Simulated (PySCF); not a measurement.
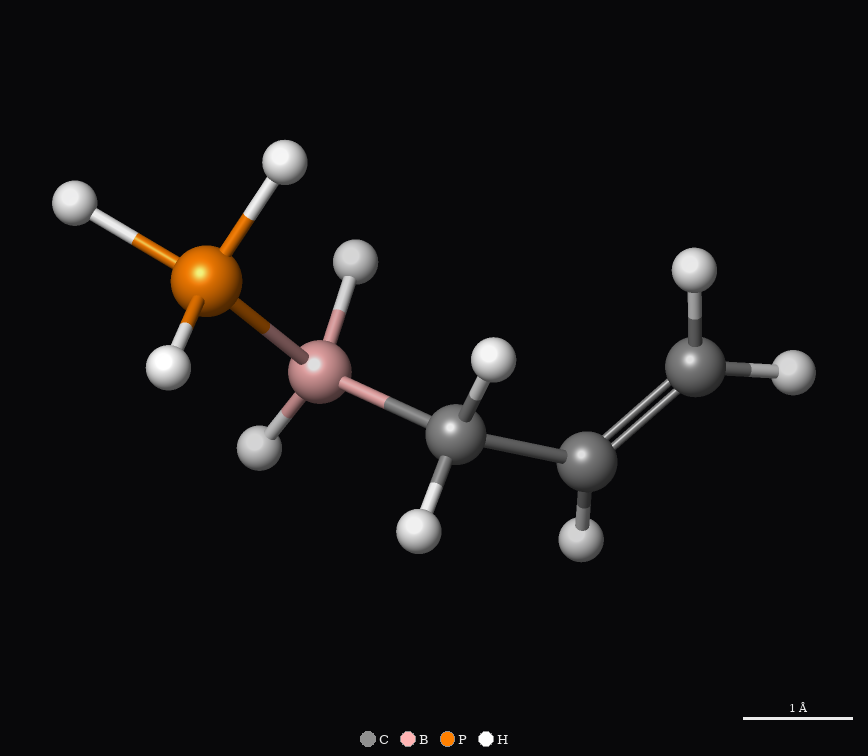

Multiple sticks mark multiple bonds (one Kekulé form).

Geometry: a frame of a GFN2-xTB molecular-dynamics simulation, not a minimum.

Description:

It has 15 atoms: 3 carbon, 10 hydrogen, 1 boron and 1 phosphorus (C₃H₁₀BP). As SMILES it reads `C=CC[BH2-][PH3+]`. It has no ring. Among its groups: alkene, B–H bond. Coordination, clear cases only: 2 C trigonal planar; 1 C tetrahedral; 1 B tetrahedral.

Timing: the PBE0/pcSseg-1 NMR shielding run behind this (15 atoms in its input) took 51 s on one thread (processor not recorded).
